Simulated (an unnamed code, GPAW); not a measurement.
# An Ir chain with a B atom on top of one atom: relaxation, then transmission at several levels, part 2 of 4

How well does an Ir chain with a B atom on top of one atom conduct once its atoms have relaxed, and how much do cheaper levels lose?

GPAW 26.7.0 and the unnamed code; unnamed-code plane waves; relaxation of the junction with the lead ends held; PAW set soft_1 (the session's first sound run).

So far. Step 2 (Relaxation): The relaxation lowered the energy of the cell by 1.99 eV.

### 3. Plane-wave reference (PBE)

Plane waves give the reference curve, free of the bias of atom-centred orbitals.

This step: unnamed-code plane waves; Landauer transmission by layers, zero bias; PAW set soft_1 (unnamed code).

File input.yaml:

```yaml
crystal:
  lattice:
    - [9.0, 0.0, 0.0]
    - [0.0, 9.0, 0.0]
    - [0.0, 0.0, 39.1]
  atoms:
    - { symbol: Ir, position: [0.5, 0.5, 0.0294117647] }
    - { symbol: Ir, position: [0.5, 0.5, 0.0882352941] }
    - { symbol: Ir, position: [0.5, 0.5, 0.1470588235] }
    - { symbol: Ir, position: [0.5, 0.5, 0.2058823529] }
    - { symbol: Ir, position: [0.5, 0.5, 0.2647058824] }
    - { symbol: Ir, position: [0.5, 0.5, 0.3235294118] }
    - { symbol: Ir, position: [0.4693936391, 0.4525380927, 0.3848475255] }
    - { symbol: Ir, position: [0.4930136235, 0.5201137876, 0.4453162112] }
    - { symbol: Ir, position: [0.3599771408, 0.494916507, 0.5002099393] }
    - { symbol: B, position: [0.5677315587, 0.4770975344, 0.4986563763] }
    - { symbol: Ir, position: [0.4958498431, 0.514663647, 0.5542129061] }
    - { symbol: Ir, position: [0.460105022, 0.462116889, 0.6151123624] }
    - { symbol: Ir, position: [0.5, 0.5, 0.6764705882] }
    - { symbol: Ir, position: [0.5, 0.5, 0.7352941176] }
    - { symbol: Ir, position: [0.5, 0.5, 0.7941176471] }
    - { symbol: Ir, position: [0.5, 0.5, 0.8529411765] }
    - { symbol: Ir, position: [0.5, 0.5, 0.9117647059] }
    - { symbol: Ir, position: [0.5, 0.5, 0.9705882353] }
kpoints:
  mp_grid: { grid: [1, 1, 2] }
hamiltonian:
  xc: pbe
  pseudopotentials: { kind: paw, paw: { folder: soft_1 } }
scf:
  occupations: { method: fermi_dirac, width: 0.1 }
output:
  transmission:
    leads: [[0, 1]]
    e_range: [-2, 2]
    de: 0.025
    kmesh: [1, 1]
    reduced_basis: true
  write_potential: true
  write_density: true
  volumetric_format: npy
```

Started as:

```console
> dft run input.yaml --threads 4 --pin off --max-ram 8192MiB --backend cpu --events-out ev --progress --plain --runs-dir out
```

Numbers of over 12 decimals in the logs are rounded to 6 here.

The log of the run:

```text
[...]
Crystal: 18 atoms, lattice volume = 3167.100 Å³
Basis set: ecut = 420 eV, 61855 PW (Γ)
Bands: 176, of which v1, the nominal top of the filled ones, is band 146 counted from 1 (145 counted from 0)
Symmetry: 1 space group operations
[...]
k-points: 2
[...]
SCF iter   1: F=—  HF=-203021.872228 eV  |F-HF|=—  |Δ(HF+E_count)|=         —  Δρ=2.21e-2  dr2=1.52e1  ethr=3.10e-3  ⟨swp⟩=6.0  Hψ=1312  notcnv=0  defer=2
[...]
SCF iter  13: F=-203017.807157 eV  HF=-203017.807157 eV  |F-HF|=3.03e-8  |Δ(HF+E_count)|=   3.61e-9  Δρ=8.39e-7  dr2=3.94e-8  ethr=3.42e-11  ⟨swp⟩=15.5  Hψ=790  notcnv=0
SCF 1 converged in 13 iterations: F = -203017.807157 eV  dr2 = 3.94e-8
[...]
transmission: 49 of 294 steps passed
transmission: 98 of 294 steps passed
[...]
transmission: 294 of 294 steps passed
WARN: The output density's exchange-correlation potential varies sharply where the density is thin. Do not read a vacuum level from v_tot or v_xc, or from such a field of the output density. On a cell that repeats whose density bears no net charge and no dipole along the vacuum's axis use v_es (v_loc + v_h of the components); under efield.dipole_correction with no amplitude use v_es + v_field, which holds any externa [...]
SCF converged after 13 iterations
Free energy (F): -203017.807157 eV
[...]
Internal energy: -203016.087342 eV  (E = F + TS)
E sigma→0 (E₀):  -203016.947250 eV
Entropy (-TS):   -1.719814 eV (-95.545 meV/atom)
Fermi energy:    -3.356514 eV
[...]
--- Band table (eV) ---
  k-point 0: bands = [... 142 lower, -3.4707, -3.4622, -3.4215, -3.3750, -3.3731, -3.3414, -3.3229, -3.3208, ... 26 higher]
  k-point 1: bands = [... 142 lower, -3.4718, -3.4433, -3.3922, -3.3603, -3.3510, -3.3290, -3.3051, -3.2886, ... 26 higher]
--- Transmission ---
  basis      : 717 plane waves across, 49 finite elements along
  points     : 1, standing for a mesh of 1 x 1
  filling    : by the input's occupations and mesh, since the crystals that have channels conduct as metals do. If one of these is a semiconductor, that mesh has misplaced its level
  energies   : 161 from -2.000000 to 2.000000 eV about the Fermi level, 0.025000 eV apart; the leads are filled to 0.000000 eV, and channels, transmission and decay are at 0.000000 eV
  crystal 0  : Ir1, at the sites [0, 1], period 2.3000 Å, over 27.60 Å; its Hamiltonian steps by up to 4.9 meV
    offset         : up to 0.0000 Å between an atom of the period and one for which it stands
    filled         : 8.0 meV over the level at which it is neutral
    channels       : 6.000000e0 a spin
    conductance    : 5.5322e14 S/m² at 300 K; may be off by some 0.0 % by where its bands' edges are placed, 0.9 % from the distance to neutral
  junction   : crystal 0 to crystal 0, 0.70 to 37.50 Å
    transmission   : 2.144456e0 a spin
    error estimate : 1.347346e-3 a spin from the reduction of the transverse basis, at the most 3.768889e-3 at 0.025000 eV
    conductance    : 2.0233e14 S/m² at 300 K (2.0190e14 on every other energy)
    error estimate : 0.2 % from the energy spacing and 0.0 % from band edges of the leads and from resonances (wavevectors taken as independent; lower de), 0.1 % from the reduction of the transverse basis, 1.4 % from the steps of its leads' Hamiltonians or their offsets (lay more layers), 1.2 % from the distance to neutral
    resistance     : 3.1348e-3 Ω µm² beyond half of each lead's own
```

Wall time 89 s (4 threads of Intel Xeon Platinum 8488C (Sapphire Rapids), shared host); peak memory 5 GiB; 4.2 min of CPU time.

This step gave:

```yaml
lead_level: 0 eV from the Fermi level
transmission_at_the_fermi_level_one_spin: 2.144
open_channels_of_the_lead_at_the_fermi_level_one_spin: 6
step_of_the_potential_along_the_lead: 4.9 meV
offset_of_the_lead: 0 Å
filling_of_the_lead_less_its_bulk_value_in_size: 8 meV
conductance: 2.115 G₀
```

One spin. Transmission, zone mean against energy, zero at the Fermi level:

```
energy (eV)  transmission, zone mean
     -2.000                     1.00
     -1.800                     1.05
     -1.600                     1.19
     -1.400                     1.72
     -1.275                     2.10
     -1.200                     1.99
     -1.000                     2.20
     -0.800                     2.75
     -0.600                     3.53
     -0.525                     3.60
     -0.400                     3.48
     -0.200                     3.07
      0.000                     2.14
      0.200                     1.45
      0.400                     1.34
      0.600                     1.00
      0.800                    0.994
      1.000                     1.11
      1.200                     1.30
      1.400                     1.48
      1.525                     1.52
      1.600                     1.50
      1.800                     1.34
      2.000                     1.12
```

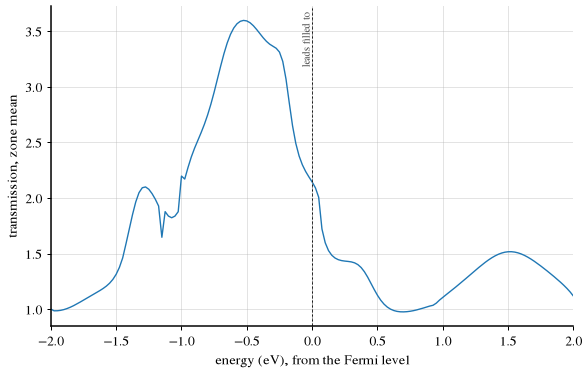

Transmission, zone mean, plotted against energy.

One spin. The open channels, zone mean by energy, zero at the Fermi level:

```
energy (eV)  open channels, zone mean
     -2.000                         3
     -1.500                         4
     -1.000                         6
     -0.500                         6
      0.000                         6
      0.500                         4
      1.000                         3
      1.500                         3
      2.000                         3
```

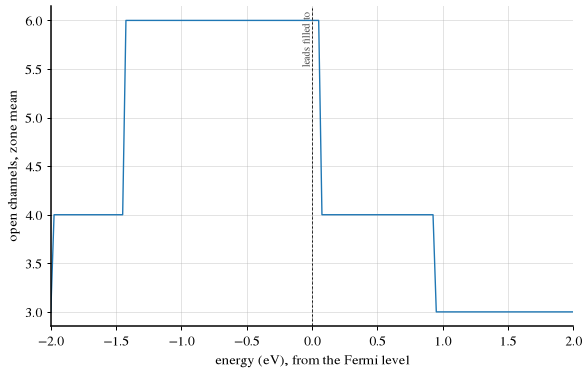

Open channels, zone mean, plotted against energy.

Crystal 0, spin -, k parallel (0, 0); distinct values, listed up to 1.5 1/Å. Im kz of the slowest decaying states against energy, zero at the Fermi level:

```
energy (eV)  decay 1 (Å⁻¹)  decay 2 (Å⁻¹)  decay 3 (Å⁻¹)  decay 4 (Å⁻¹)
     -2.000         0.0338          0.549          0.550           1.33
     -1.500          0.185          0.186           1.28           1.34
     -1.000           1.23           1.23           1.29           1.41
     -0.500           1.18           1.18           1.24           1.36
      0.000           1.12           1.12           1.18           1.31
      0.500          0.413          0.413           1.06           1.06
      1.000         0.0987          0.567          0.567           1.00
      1.500          0.283          0.665          0.665          0.937
      2.000          0.371          0.735          0.735          0.870
```

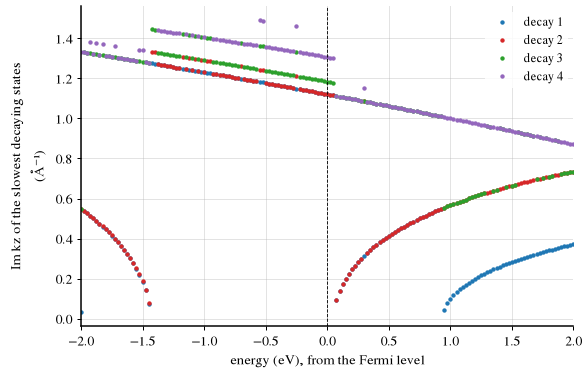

Im kz of the slowest decaying states against energy.

Crystal 0, spin -, k parallel (0, 0). Re kz of states that move upwards against energy, zero at the Fermi level:

```
energy (eV)  channel 1 (Å⁻¹)  channel 2 (Å⁻¹)  channel 3 (Å⁻¹)  channel 4 (Å⁻¹)  channel 5 (Å⁻¹)  channel 6 (Å⁻¹)
     -2.000           -0.681           -0.680            0.708                -                -                -
     -1.500           -0.601           -0.600            0.415            0.750                -                -
     -1.000           -0.525           -0.525            0.528            0.528            0.592            0.796
     -0.500           -0.452           -0.452            0.722            0.828            0.828            0.855
      0.000           -0.380           -0.380            0.806            0.951             1.21             1.21
      0.500           -0.307           -0.307            0.860             1.09                -                -
      1.000           -0.233           -0.233            0.902                -                -                -
      1.500           -0.153           -0.153            0.941                -                -                -
      2.000          -0.0496          -0.0489            0.980                -                -                -
```

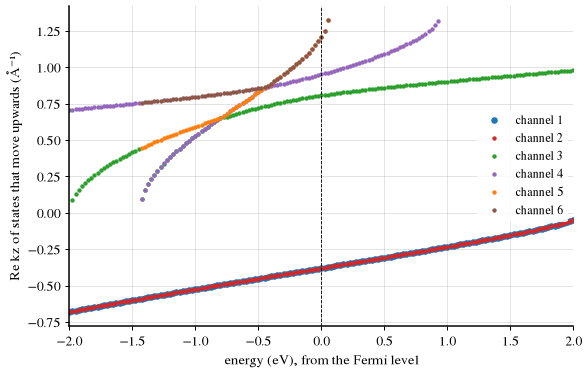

Re kz of states that move upwards against energy.

The electrostatic potential energy of an electron (with the applied field's), less the Fermi level, planar mean oscillates, so the rows of the table below give means over windows of 2.32 Å about each position, cut where the curve ends. Its first 14 maxima inside the range that stand out by 2 % of the span (Å: eV): 2.3: 5.28, 4.6: 5.27, 7.0: 5.27, 9.3: 5.27, 11.4: 5.28, 13.9: 5.30, 16.2: 5.22, 18.4: 4.82, 20.7: 4.80, 22.9: 5.24, 25.2: 5.30, 27.7: 5.28, 29.8: 5.27, 32.1: 5.27. Its first 14 minima: 1.2: 3.38, 3.5: 3.38, 5.8: 3.38, 8.1: 3.39, 10.3: 3.39, 12.6: 3.38, 15.1: 3.36, 17.4: 3.27, 19.6: 2.11, 21.7: 3.27, 24.0: 3.36, 26.5: 3.38, 28.8: 3.39, 31.0: 3.39.

Table of electrostatic potential energy of an electron (with the applied field's), less the Fermi level, planar mean by z; means over each step:

```
z (Å)  electrostatic potential energy of an electron (with the applied field's), less the Fermi level, planar mean (eV)
 1.16                                                                                                              4.33
 3.48                                                                                                              4.33
 5.80                                                                                                              4.33
 8.12                                                                                                              4.33
10.44                                                                                                              4.33
12.76                                                                                                              4.32
15.08                                                                                                              4.30
17.40                                                                                                              4.16
19.72                                                                                                              3.53
22.04                                                                                                              4.22
24.36                                                                                                              4.32
26.68                                                                                                              4.32
29.00                                                                                                              4.33
31.32                                                                                                              4.33
33.64                                                                                                              4.33
35.96                                                                                                              4.33
38.28                                                                                                              4.10
```

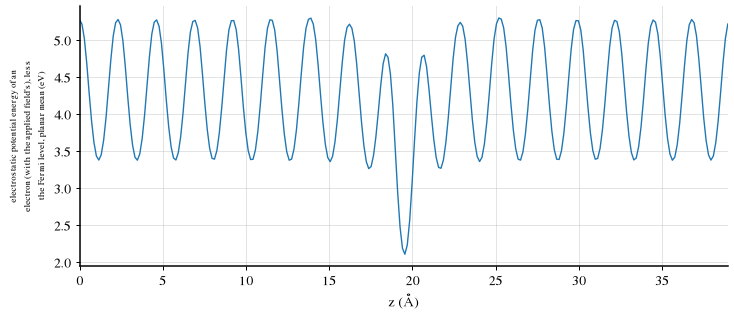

Electrostatic potential energy of an electron (with the applied field's), less the Fermi level, planar mean against z.

The valence density, planar mean oscillates, so the rows of the table below give means over windows of 2.32 Å about each position, cut where the curve ends. Its first 14 maxima inside the range that stand out by 2 % of the span (Å: e/Å³): 1.2: 0.181, 3.5: 0.180, 5.8: 0.180, 8.1: 0.179, 10.3: 0.179, 12.6: 0.180, 15.1: 0.180, 17.4: 0.181, 19.6: 0.202, 21.7: 0.180, 24.0: 0.180, 26.5: 0.179, 28.8: 0.179, 31.0: 0.179. Its first 14 minima: 2.3: 0.0278, 4.6: 0.0278, 7.0: 0.0279, 9.3: 0.0282, 11.4: 0.0282, 13.9: 0.0240, 16.2: 0.0246, 18.4: 0.0386, 20.7: 0.0388, 22.9: 0.0244, 25.2: 0.0240, 27.7: 0.0283, 29.8: 0.0282, 32.1: 0.0279.

The valence density, planar mean by z; means over each step:

```
z (Å)  valence density, planar mean (e/Å³)
 1.16                               0.0907
 3.48                               0.0907
 5.80                               0.0907
 8.12                               0.0907
10.44                               0.0907
12.76                               0.0899
15.08                               0.0901
17.40                               0.0927
19.72                                0.108
22.04                               0.0905
24.36                               0.0896
26.68                               0.0905
29.00                               0.0907
31.32                               0.0908
33.64                               0.0908
35.96                               0.0908
38.28                                0.106
```

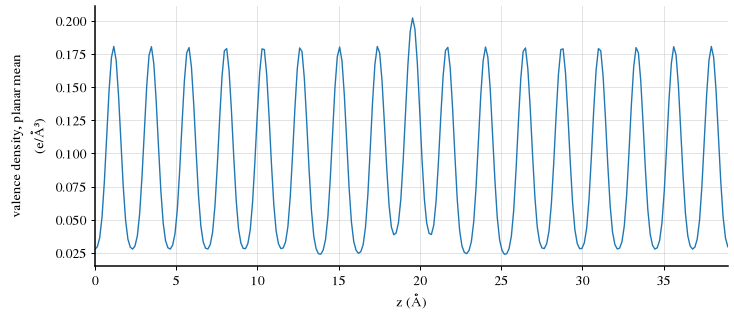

Valence density, planar mean against z.

T at the Fermi level is 2.14 of 6 open channels a spin, without spin-orbit coupling, which is large for these atoms.

(Part 2 of 4 ends here.)

[Logs are printed without paths, hosts, clocks, repeated set-up lines and the standing remarks that a program may print on its own settings, such as how far it seeks lower states.]

[Hosts, paths, dates, database ids (printed as entryN), source tags and the programs' standing remarks are cut or masked in the printed files.]
